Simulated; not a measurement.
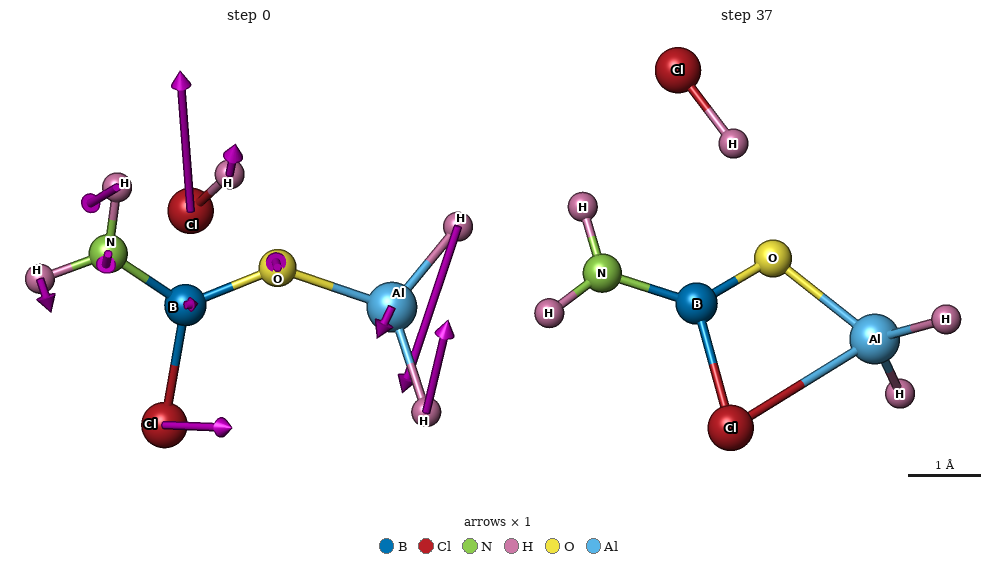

The structure of AlBNH$_{5}$OCl$_{2}$ before (left) and after (right) a relaxation, at one scale. The purple arrows give the displacements, at their true length.

Style: ball-and-stick. Shown from a free direction.

The run was meant to prepare an end point of a later path (reaction) calculation, from a guessed geometry; whether the relaxed structure still is that end point isn't judged here.

Method: RKS B3LYP-D4/def2-SVP. Set-up: no spin polarisation; force threshold 0.03 eV/Å; at most 50 steps.

> Summarise the run.

After 35 accepted moves (37 points after the start) the energy has fallen by 8.96 kcal/mol. Largest force component: 0.9 eV/Å at the start, 0.024 eV/Å at the end. The line search rejected the trial steps at points 20, 32 of the run, counted from 0. An H atom moves most after the best rigid fit: 2.58 Å. By element the largest moves are H 2.58 Å, Cl 2.30 Å, O 0.63 Å, N 0.56 Å, Al 0.50 Å, B 0.21 Å. Among the contacts that change: Al–Cl 3.568 → 2.564 Å, B–Cl 1.804 → 1.890 Å, Al–O 1.728 → 1.807 Å, B–O 1.382 → 1.340 Å. New bonds form, among them: Al–Cl (3.57 → 2.56 Å). Among the angles between lasting bonds that change: B–O–Al 137.6° → 108.0°, N–B–O 121.8° → 130.6°, Cl–B–O 119.4° → 110.6°. Among other motions, torsion angles change about Al–O by about 55°. Cost: 96 s on 4 threads of Arm Neoverse V1, with other jobs on the host, peak memory 0.32 GiB.

Limits of the set-up: the start holds two separate molecules, 2.2 Å apart at their closest, whose relative position is a soft coordinate.
